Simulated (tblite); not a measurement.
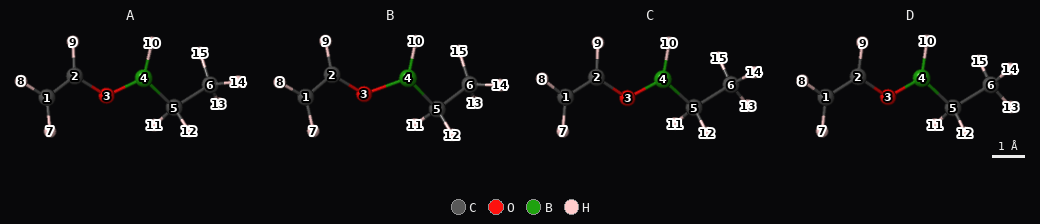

4 geometries from one relaxation of C4H9BO, in shuffled order. A ball-and-stick model, seen at a tilt.

These are results of tblite, GFN2-xTB geometry optimisation, gas phase, not measurements. 

Q: Order the frames from highest to lowest energy.

A: B, A, C, D. They are steps 0, 21, 34, 83, at +17.3 kcal/mol, +1.94 kcal/mol, +0.63 kcal/mol relative to the last. The largest moves after the best rigid fit, 0.69 Å, are those of H9 and H13. Largest moves by element: H 0.69 Å, C 0.30 Å, B 0.30 Å, O 0.21 Å. Near-neighbour distances that change, for instance: O3–B4 1.478 → 1.339 Å, C6–H13 1.138 → 1.088 Å, C1–C2 1.354 → 1.323 Å, C5–C6 1.502 → 1.529 Å. Among the angles between lasting bonds that change: C2–C1–H7 114.0° → 121.2°, O3–C2–H9 122.4° → 115.7°, H7–C1–H8 123.9° → 117.7°. Among other motions, groups turn about C2–O3 by about 40°, C5–C6 by about 30°. After 83 geometry steps the energy has fallen by 17.3 kcal/mol.

The GFN2-xTB geometry optimisation behind this (15 atoms in its input) took 0.62 s on one thread of Arm Neoverse N1, with a peak memory of 0.18 GiB. The host was shared with other jobs.
